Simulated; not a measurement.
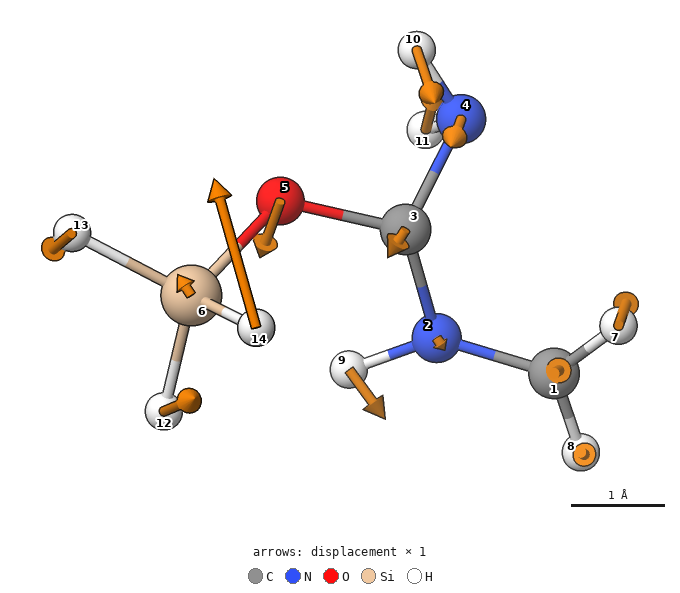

A relaxation of C2H8N2OSi. The starting structure is drawn; orange arrows show the displacements, at their true length. The two geometries are superimposed by the best rigid fit.

A ball-and-stick model, seen at a tilt.

The run was meant to prepare an end point of a later path (hydrogen shift) calculation, from a guessed geometry; whether the relaxed structure still is that end point isn't judged here.

These are results of RKS PBE0-D4/def2-SVP, not measurements. (no spin polarisation; force threshold 0.02 eV/Å; at most 50 steps)

> Which element moves most?

Hydrogen: up to 1.72 Å, against 0.85 Å for oxygen.

> What did the optimiser do to the structure, and how much energy did it gain?

The energy falls by 48.6 kcal/mol in 18 accepted moves (20 points after the start). The largest force component goes from 5.5 to 0.01 eV/Å. The line search rejected the trial steps at points 15, 18 of the run, counted from 0. The atom that moves furthest after the best rigid fit is H14 (1.72 Å). Largest moves by element: H 1.72 Å, O 0.85 Å, N 0.63 Å, C 0.55 Å, Si 0.29 Å. Near-neighbour distances that change, for instance: N2–C3 1.439 → 1.342 Å, C3–N4 1.455 → 1.387 Å, N4–H11 1.082 → 1.025 Å, N4–H10 0.960 → 1.015 Å. Among the angles between lasting bonds that change: C1–N2–H9 143.6° → 116.2°, C1–N2–C3 113.1° → 132.1°, C3–N4–H11 97.3° → 113.5°. Among other motions, groups turn about C3–O5 by about 60°. The run took 44 s on 2 threads of AMD EPYC 9R45 96-Core Processor (Zen 5), on a shared host, peak memory 0.35 GiB.
